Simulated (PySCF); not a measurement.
# C₅H₁₀Ga−: NMR shifts at several levels of theory, part 2 of 2

PySCF 2.14.0. Atoms count from 0. Earlier steps stand in the parts before.

## 6. Shielding tensors: CAM-B3LYP/pcSseg-1

The job: settings as JSON, then the geometry in Å.

```
{"job": {"kind": "nmr", "xc": "CAM-B3LYP", "basis": "pcSseg-1", "pop": false}, "charge": -1, "multiplicity": 1}
C      2.527154     1.105070     0.206599
C      1.947991     0.391609     1.183422
Ga     0.389786    -0.897682     0.970255
C     -1.183765     0.070265     0.141667
C     -1.235458     0.299091    -1.347824
C     -2.184375    -0.671349    -0.707883
H      2.188438     1.029608    -0.836801
H      3.363529     1.804996     0.373248
H      2.375920     0.555706     2.189087
H      0.769967    -2.081093    -0.077936
H      0.009761    -1.495600     2.431296
H     -1.627986     0.891169     0.722501
H     -1.654223     1.235185    -1.739789
H     -0.419424    -0.102472    -1.961008
H     -3.245465    -0.391672    -0.668712
H     -2.021850    -1.742832    -0.878120
```

Level: GIAO CAM-B3LYP/pcSseg-1 NMR shielding, non-relativistic, gas phase.

Output:

```text
coarse grid: 58040 points
cycle   1  E = -2121.0423626867  dE = -7.175e-02  |g| = 9.689e-01  |ddm| = 3.544e+00
cycle   2  E = -2121.0444337070  dE = -2.071e-03  |g| = 9.749e-01  |ddm| = 1.164e+00
cycle   3  E = -2121.1481437624  dE = -1.037e-01  |g| = 8.343e-02  |ddm| = 5.654e-01
cycle   4  E = -2121.1490569405  dE = -9.132e-04  |g| = 2.597e-02  |ddm| = 7.629e-02
cycle   5  E = -2121.1491972055  dE = -1.403e-04  |g| = 6.868e-03  |ddm| = 2.657e-02
cycle   6  E = -2121.1492100580  dE = -1.285e-05  |g| = 2.447e-03  |ddm| = 8.563e-03
cycle   7  E = -2121.1492114550  dE = -1.397e-06  |g| = 6.969e-04  |ddm| = 2.993e-03
final grid: 123056 points
cycle   8  E = -2121.1491765376  dE = -3.783e-08  |g| = 7.957e-04  |ddm| = 1.638e-03
cycle   9  E = -2121.1491764600  dE =  7.757e-08  |g| = 9.640e-04  |ddm| = 1.444e-03
cycle  10  E = -2121.1491766934  dE = -2.334e-07  |g| = 8.060e-05  |ddm| = 7.404e-04
cycle  11  E = -2121.1491766950  dE = -1.587e-09  |g| = 1.580e-05  |ddm| = 6.768e-05
cycle  12  E = -2121.1491766951  dE = -1.419e-10  |g| = 5.773e-06  |ddm| = 5.413e-05
converged SCF energy = -2121.1491766951

GIAO shielding tensors (ppm)
atom      isotropic    diamagn.    paramagn.     s11        s22        s33       span
  0 C       53.753     253.381    -199.628    -73.744     87.565    147.438    221.182
  1 C        0.414     255.111    -254.697   -156.875    -11.678    169.794    326.669
  2 Ga    1535.367    2635.866   -1100.499   1484.002   1518.445   1603.653    119.651
  3 C      186.834     247.066     -60.233    148.838    184.349    227.315     78.476
  4 C      179.870     249.599     -69.729    149.081    170.724    219.806     70.725
  5 C      181.171     253.276     -72.105    151.145    171.192    221.175     70.030
  6 H       25.838      34.073      -8.235     22.713     24.277     30.524      7.812
  7 H       25.572      28.611      -3.040     22.247     24.369     30.099      7.852
  8 H       24.137      30.267      -6.130     19.287     25.229     27.895      8.608
  9 H       28.522      30.055      -1.533     23.237     24.877     37.452     14.216
 10 H       27.732      29.250      -1.518     21.849     23.515     37.832     15.983
 11 H       32.612      32.438       0.174     26.092     29.020     42.724     16.633
 12 H       31.344      31.215       0.128     25.453     27.278     41.299     15.846
 13 H       31.346      32.428      -1.082     25.081     29.423     39.534     14.454
 14 H       31.489      30.908       0.581     25.301     27.502     41.665     16.364
 15 H       31.577      31.909      -0.332     24.750     29.914     40.067     15.317
```

Run time: 54 s. Hardware: 1 thread, shared host.

Key values: δ C1 182.0, C0 128.7, C4 1.9, C3 -4.4, H8 7.19, H7 5.76 ppm (means over like atoms).

## 7. Nuclear shieldings: wB97X-D/pcSseg-1

Same as in step 6 but for these lines:

```diff
@@ -1,2 +1,2 @@
-{"job": {"kind": "nmr", "xc": "CAM-B3LYP", "basis": "pcSseg-1", "pop": false}, "charge": -1, "multiplicity": 1}
+{"job": {"kind": "nmr", "xc": "wB97X-D", "basis": "pcSseg-1", "pop": false}, "charge": -1, "multiplicity": 1}
 C      2.527154     1.105070     0.206599
```

With the program's defaults for keys left out, this is: GIAO wB97X-D/pcSseg-1 NMR shielding, non-relativistic, gas phase.

Output:

```text
coarse grid: 58040 points
cycle   1  E = -2121.0500189394  dE = -5.225e-02  |g| = 9.013e-01  |ddm| = 3.531e+00
cycle   2  E = -2121.0688459058  dE = -1.883e-02  |g| = 8.488e-01  |ddm| = 9.866e-01
cycle   3  E = -2121.1423452806  dE = -7.350e-02  |g| = 8.142e-02  |ddm| = 4.415e-01
cycle   4  E = -2121.1431037302  dE = -7.584e-04  |g| = 2.521e-02  |ddm| = 7.093e-02
cycle   5  E = -2121.1432388828  dE = -1.352e-04  |g| = 6.190e-03  |ddm| = 2.851e-02
cycle   6  E = -2121.1432507249  dE = -1.184e-05  |g| = 1.562e-03  |ddm| = 1.007e-02
cycle   7  E = -2121.1432515050  dE = -7.800e-07  |g| = 5.441e-04  |ddm| = 2.477e-03
final grid: 123056 points
cycle   8  E = -2121.1431223984  dE = -2.188e-06  |g| = 1.256e-03  |ddm| = 2.908e-03
cycle   9  E = -2121.1431224314  dE = -3.305e-08  |g| = 1.368e-03  |ddm| = 1.621e-03
cycle  10  E = -2121.1431226341  dE = -2.027e-07  |g| = 9.609e-05  |ddm| = 7.487e-04
cycle  11  E = -2121.1431226367  dE = -2.561e-09  |g| = 5.346e-05  |ddm| = 1.512e-04
cycle  12  E = -2121.1431226375  dE = -8.226e-10  |g| = 1.410e-05  |ddm| = 7.170e-05
converged SCF energy = -2121.1431226375

GIAO shielding tensors (ppm)
atom      isotropic    diamagn.    paramagn.     s11        s22        s33       span
  0 C       56.537     254.145    -197.608    -68.568     88.827    149.352    217.921
  1 C        7.440     256.117    -248.677   -145.326     -5.727    173.373    318.699
  2 Ga    1545.539    2635.938   -1090.400   1495.524   1527.143   1613.949    118.424
  3 C      189.242     248.152     -58.910    151.893    187.568    228.264     76.371
  4 C      181.392     250.225     -68.833    151.331    172.077    220.768     69.436
  5 C      182.617     254.260     -71.643    153.303    172.499    222.048     68.746
  6 H       25.812      33.985      -8.173     22.678     24.251     30.507      7.829
  7 H       25.568      28.758      -3.190     22.171     24.447     30.087      7.916
  8 H       24.164      30.453      -6.289     19.400     25.253     27.840      8.440
  9 H       28.514      29.993      -1.480     23.210     24.876     37.454     14.244
 10 H       27.727      29.254      -1.527     21.837     23.513     37.831     15.994
 11 H       32.670      32.605       0.065     26.088     29.021     42.902     16.814
 12 H       31.416      31.308       0.107     25.497     27.297     41.453     15.957
 13 H       31.393      32.395      -1.003     25.081     29.420     39.677     14.596
 14 H       31.556      31.091       0.465     25.352     27.507     41.808     16.456
 15 H       31.617      31.978      -0.361     24.748     29.896     40.207     15.459
```

It took 52 s on 1 thread, shared host.

In short: δ C1 177.1, C0 128.0, C4 2.5, C3 -4.7, H8 7.22, H7 5.81 ppm (means over like atoms).

## 8. Shielding tensors: LC-wPBE/pcSseg-1

Same as in step 7 but for these lines:

```diff
@@ -1,2 +1,2 @@
-{"job": {"kind": "nmr", "xc": "wB97X-D", "basis": "pcSseg-1", "pop": false}, "charge": -1, "multiplicity": 1}
+{"job": {"kind": "nmr", "xc": "LC-wPBE", "basis": "pcSseg-1", "pop": false}, "charge": -1, "multiplicity": 1}
 C      2.527154     1.105070     0.206599
```

Method: GIAO LC-wPBE/pcSseg-1 NMR shielding, non-relativistic, gas phase.

Output:

```text
coarse grid: 58040 points
cycle   1  E = -2120.6834899644  dE =  2.023e-02  |g| = 9.718e-01  |ddm| = 3.519e+00
cycle   2  E = -2120.7104240757  dE = -2.693e-02  |g| = 8.932e-01  |ddm| = 8.985e-01
cycle   3  E = -2120.7759857298  dE = -6.556e-02  |g| = 9.182e-02  |ddm| = 4.041e-01
cycle   4  E = -2120.7770342301  dE = -1.049e-03  |g| = 2.611e-02  |ddm| = 8.728e-02
cycle   5  E = -2120.7771907708  dE = -1.565e-04  |g| = 8.031e-03  |ddm| = 3.178e-02
cycle   6  E = -2120.7772099275  dE = -1.916e-05  |g| = 1.823e-03  |ddm| = 1.319e-02
cycle   7  E = -2120.7772110704  dE = -1.143e-06  |g| = 8.509e-04  |ddm| = 3.066e-03
final grid: 123056 points
cycle   8  E = -2120.7772115005  dE = -2.450e-07  |g| = 6.547e-04  |ddm| = 2.529e-03
cycle   9  E = -2120.7772115464  dE = -4.582e-08  |g| = 7.180e-04  |ddm| = 9.363e-04
cycle  10  E = -2120.7772116350  dE = -8.862e-08  |g| = 6.907e-05  |ddm| = 4.631e-04
cycle  11  E = -2120.7772116378  dE = -2.824e-09  |g| = 5.041e-05  |ddm| = 1.811e-04
cycle  12  E = -2120.7772116385  dE = -6.776e-10  |g| = 9.225e-06  |ddm| = 8.473e-05
converged SCF energy = -2120.7772116385

GIAO shielding tensors (ppm)
atom      isotropic    diamagn.    paramagn.     s11        s22        s33       span
  0 C       56.768     253.703    -196.935    -74.952     89.107    156.150    231.103
  1 C        7.053     256.714    -249.662   -150.374     -9.716    181.249    331.623
  2 Ga    1543.298    2635.345   -1092.047   1495.289   1525.024   1609.580    114.291
  3 C      193.885     248.319     -54.434    157.089    194.326    230.241     73.152
  4 C      185.701     249.708     -64.007    156.649    177.327    223.127     66.477
  5 C      186.694     254.289     -67.596    158.310    177.578    224.193     65.882
  6 H       25.718      33.722      -8.005     22.458     24.120     30.576      8.118
  7 H       25.528      28.822      -3.294     22.085     24.491     30.008      7.922
  8 H       24.040      30.536      -6.496     19.254     25.002     27.866      8.612
  9 H       28.580      29.790      -1.210     23.208     24.907     37.627     14.419
 10 H       27.841      29.104      -1.263     21.883     23.589     38.051     16.167
 11 H       32.575      32.618      -0.043     25.817     28.830     43.078     17.261
 12 H       31.382      31.307       0.075     25.411     27.070     41.666     16.255
 13 H       31.294      32.187      -0.893     24.869     29.202     39.812     14.943
 14 H       31.506      31.254       0.252     25.264     27.251     42.002     16.738
 15 H       31.520      31.934      -0.415     24.570     29.647     40.342     15.772
```

It took 66 s on 1 thread, shared host.

This run: δ C1 181.5, C0 131.8, C4 2.4, C3 -5.3, H8 7.29, H7 5.80 ppm (means over like atoms).

## 9. Run by run: NMR shifts

Shifts (ppm) of some atoms, chosen among heavy atoms and hydrogens apart, means over like atoms, with basis size and wall time:

```csv
run,C1,C0,C4,C3,H8,H9,Ga2,functions,time
WP04/pcSseg-1,177.0,124.0,4.9,0.0,6.75,2.61,124,176,40 s
B97-2/pcSseg-1,172.7,124.0,3.1,-3.7,7.18,3.23,163,176,39 s
BHandHLYP/pcSseg-1,180.0,127.4,1.1,-5.9,7.10,3.08,156,176,38 s
CAM-B3LYP/pcSseg-1,182.0,128.7,1.9,-4.4,7.19,3.20,171,176,54 s
wB97X-D/pcSseg-1,177.1,128.0,2.5,-4.7,7.22,3.26,169,176,52 s
LC-wPBE/pcSseg-1,181.5,131.8,2.4,-5.3,7.29,3.12,163,176,66 s
```

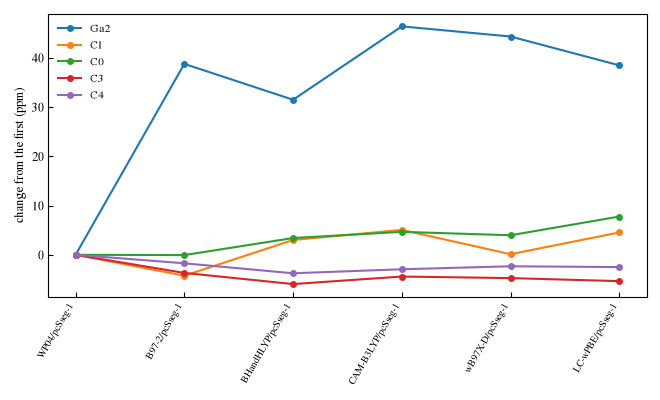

How five of the tabulated atoms move from run to run.

## 10. Summary of results

What follows sums up all 2 parts.

```
                                                               quantity                                            value
                                                            point group                                               C1
                                   rotational constants (main isotopes)                             3.78, 1.53, 1.17 GHz
13C shifts against TMS (WP04/pcSseg-1, means over atoms taken as alike)                       177.0, 124.0, 4.9, 0.0 ppm
 1H shifts against TMS (WP04/pcSseg-1, means over atoms taken as alike)  6.75, 5.40, 5.14, 2.61, -0.13, -0.16, -1.25 ppm
                              71Ga shifts against GaH4- (WP04/pcSseg-1)                                          124 ppm
                                              range of the shift of Ga2                                   124 to 171 ppm
```

In words: Single values in the summary come from the first run of each kind that ended normally (WP04/pcSseg-1), which need not be the best level. Relaxing lowered the energy by 0.273 eV in 6 steps; the close pair that moved most is C1–Ga2, from 1.978 to 2.034 Å. At WP04/pcSseg-1: The largest span, 318 ppm, is at C1, where the paramagnetic term is -262 ppm. In ppm, Ga2 moves most: its shift spreads over 46 ppm, from 124 (WP04/pcSseg-1) to 171 (CAM-B3LYP/pcSseg-1). Most of that comes from the computed reference, not from the atom's own shielding. Spin-orbit coupling is left out, which matters for shieldings and couplings at and beside the heavy atoms.
